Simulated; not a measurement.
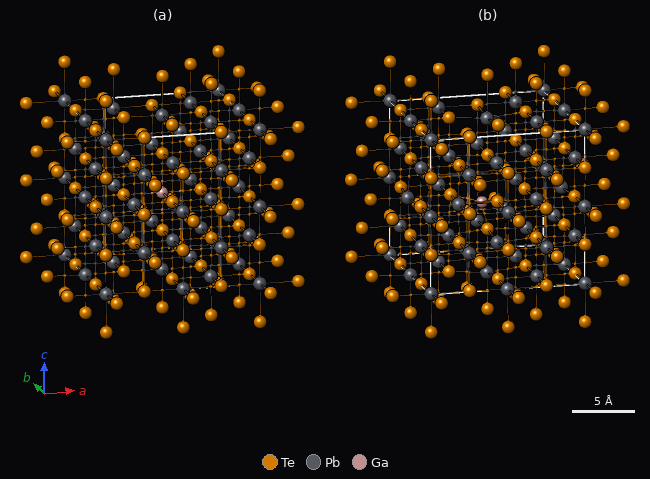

The structure of a defect cell of composition Te$_{32}$Pb$_{30}$Ga (cell charge +1) before (left) and after (right) a relaxation, at one scale.

A ball-and-stick model of the cell of the calculation (origin shifted), seen slightly off an axis.

The atoms of the start lie slightly off their symmetric places, so part of the fall in energy undoes that.

Computed with DFT, PBEsol, PAW, plane waves. (plane-wave cutoff 420 eV; k-point mesh 1 × 1 × 1; mesh shifted by (0.25, 0.25, 0.25); no spin polarisation; atoms relaxed in a fixed cell; force threshold 0.03 eV/Å; at most 80 steps)

Summarise the run.

After 13 geometry steps the energy has fallen by 0.474 eV per cell of the calculation. Largest force component: 0.38 eV/Å at the start, 0.016 eV/Å at the end. The atom that moves furthest is the Ga atom (1.05 Å along [−1 −1 −1]). Largest moves by element: Ga 1.05 Å, Pb 0.26 Å, Te 0.15 Å. The lattice vectors keep their values. Among the contacts that change: Ga–Te 3.212 → 3.871 Å, Ga–Te 3.233 → 3.864 Å, Ga–Te 3.224 → 2.615 Å, Ga–Te 3.272 → 3.834 Å. Among the angles between lasting bonds that change: Te–Ga–Te 90.2° → 113.8°, Te–Ga–Te 91.2° → 113.2°, Pb–Te–Ga 89.4° → 106.1°. Cost: 45 s on 1 × NVIDIA H100 80GB HBM3 with 4 threads of AMD EPYC 7R13 Processor, peak memory 1.8 GiB.

Limits of the set-up: the cell is charged, on a uniform background, and energies carry no finite-size correction.
